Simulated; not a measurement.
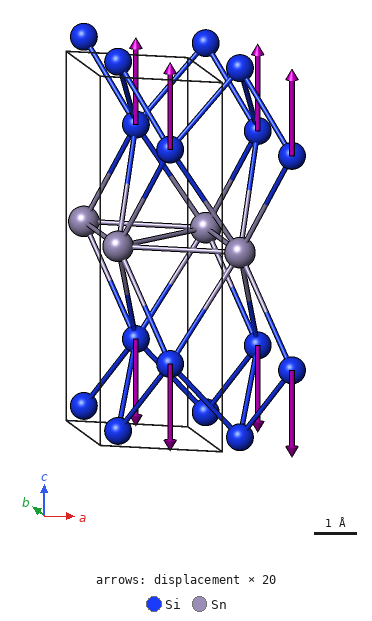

A relaxation of a crystal of Si$_{3}$Sn (a generated structure, set up in P-6m2). The starting structure is drawn; purple arrows show the displacements (the part carried along by the change of the cell is left out), magnified 20 times.

The picture is a ball-and-stick view of the cell of the calculation, repeated 2 × 2 × 1 with one cell outlined, seen slightly off an axis.

Method: DFT PBE, scalar-relativistic, plane waves, PAW.

Input
```yaml
crystal:
  lattice:
    - [3.0474871002, 0.0, 0.0]
    - [-1.5237435501, 2.6392012465, 0.0]
    - [0.0, 0.0, 9.1483777141]
  atoms:
    - { symbol: Si, position: [0.3333333333, 0.6666666667, 0.0] }
    - { symbol: Si, position: [0.6666666667, 0.3333333333, 0.2095603828] }
    - { symbol: Si, position: [0.6666666667, 0.3333333333, 0.7904396172] }
    - { symbol: Sn, position: [0.3333333333, 0.6666666667, 0.5] }
basis:
  ecutwfc: 420
kpoints:
  mp_grid: { grid: [18, 18, 6] }
hamiltonian:
  xc: pbe
scf:
  occupations: { method: gaussian, width: 0.1 }
output:
  forces: true
  stress: true
  eigenvalues: true
  write_density: true
  write_potential: true
  elf: true
  volumetric_format: npy
relax:
  adjacent_minimum: "off"
  f_tol: 0.01
  max_steps: 80
  cell: { stress_tol: 0.05 }
```

Run as
```bash
dft run input.yaml --threads 1 --pin off --max-ram 2560MiB --backend cpu --events-out ev --progress --plain --runs-dir out
```

### What did the optimiser do to the structure, and how much energy did it gain?

The energy falls by 185 meV per atom in 9 accepted moves (12 points after the start). Largest force component: 0.12 eV/Å at the start, 0.0013 eV/Å at the end. Pressure: 0.61 GPa at the start and 0.01 GPa at the end. The line search rejected the trial step at point 6 of the run, counted from 0. The SCF was repeated twice at an unchanged geometry on a basis and grid sized afresh for the cell, which shifted the energy by 4.8 meV per atom at most. The largest moves relative to the cell, 0.11 Å, are those of Si2 and Si3. Si3 goes along +c. Sn stays in place. The drawn cell changes as follows: a = b 3.047 → 3.564 Å (+16.9 %), c 9.148 → 7.173 Å (−21.6 %); the volume changes by +7.2 %. Some distances before and after: Si2–Si3 3.834 → 2.790 Å, Si1–Si1 3.047 → 3.564 Å, Sn4–Sn4 3.047 → 3.564 Å, Si2–Sn4 3.187 → 3.006 Å. Bond angles that change, for instance: Si2–Si1–Si3 94.9° → 68.3°, Si2–Si1–Si2 71.7° → 91.6°, Si2–Si1–Si3 140.5° → 131.1°. The space group stays P-6m2 (No. 187). Cost: 9.6 min on 1 thread of Intel(R) Xeon(R) Processor @ 2.50GHz (Skylake/Cascade Lake), with other jobs on the host, peak memory 0.55 GiB.
